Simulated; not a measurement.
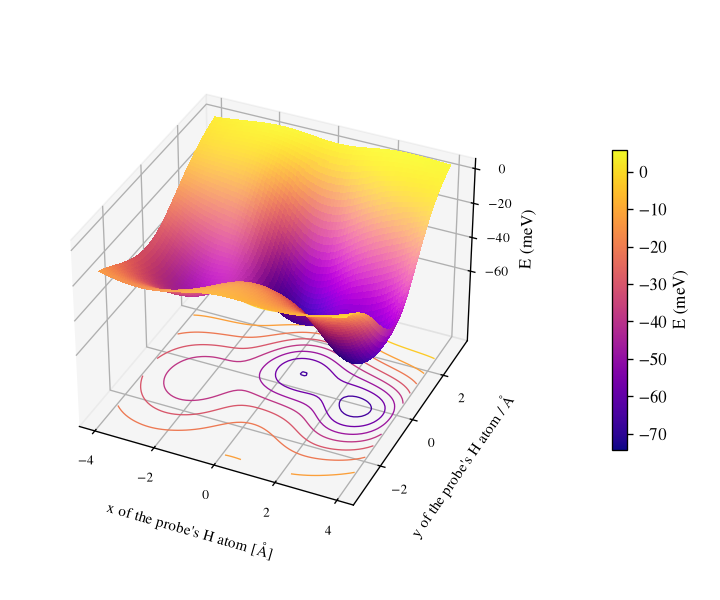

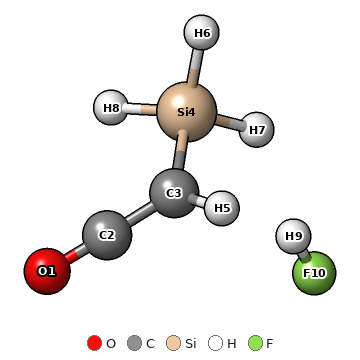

Energy landscape of C₂H₄OSi (SMILES O=C=C[SiH3]) with the probe HF. The probe is moved over a plane parallel to the molecule's main plane, 3.31 Å above it. The first coordinate is: x of the probe's H atom; the second: y of the probe's H atom. Nothing is relaxed (molecule and probe rigid, the probe upright with H nearest the plane). The scan uses an 11 × 9 grid. Energies are in meV, from molecule and probe far apart, each relaxed in its own basis (no counterpoise correction). Method: RKS PBE0-D4/def2-SVPD.

Drawn: a relief with its contours projected below. Between grid points the surface is interpolated. The second picture is the structure at the lowest point.

### What does the map say about the system?

The lowest grid point is at x of the probe's H atom = 2.37 Å, y of the probe's H atom = 0.00 Å, −73 meV from molecule and probe far apart, each relaxed in its own basis (no counterpoise correction). The bottom of the well lies between grid points, at about x of the probe's H atom = 2.68 Å, y of the probe's H atom = −0.10 Å, about 1.5 meV lower on the interpolated surface. Higher local minima lie near x of the probe's H atom = 0.79 Å, y of the probe's H atom = 0.79 Å (4.2 meV above the lowest at that grid point); x of the probe's H atom = −2.37 Å, y of the probe's H atom = −0.79 Å (24 meV above the lowest at that grid point). The highest grid point, x of the probe's H atom = 2.37 Å, y of the probe's H atom = 3.16 Å, lies 78 meV above the lowest. On the interpolated surface the easiest way out of the lowest well to the well at about x of the probe's H atom = 0.61 Å, y of the probe's H atom = 0.58 Å passes a barrier of about 9.9 meV, counted from the interpolated bottom of the well. Fitted over the points near the minimum, the curvatures are about 0.032 and 0.06 eV/Å² along the soft and the stiff direction.

The input of one point:

```yaml
crystal:
  periodic: [false, false, false]
  atoms:
    - { symbol: O, position_ang: [-1.769576, -0.358318, 1.0e-06] }
    - { symbol: C, position_ang: [-0.718432, 0.132327, -2.0e-06] }
    - { symbol: C, position_ang: [0.488016, 0.655419, 1.0e-06] }
    - { symbol: Si, position_ang: [1.999992, -0.429429, 0.0] }
    - { symbol: H, position_ang: [0.551027, 1.746847, -0.000115] }
    - { symbol: H, position_ang: [2.834194, -0.167818, -1.210565] }
    - { symbol: H, position_ang: [2.835069, -0.166287, 1.209623] }
    - { symbol: H, position_ang: [1.549797, -1.85102, 0.000954] }
    - { symbol: H, position_ang: [2.37, 0.0, 3.31] }
    - { symbol: F, position_ang: [2.37, 0.0, 4.230219] }
basis:
  gaussian: { orbitals: def2-SVPD }
hamiltonian:
  xc: pbe0
  dispersion: d4
output:
  forces: true
```

The whole map (99 points run) took 11 min on 1 thread of Arm Neoverse V2, with other jobs on the host.
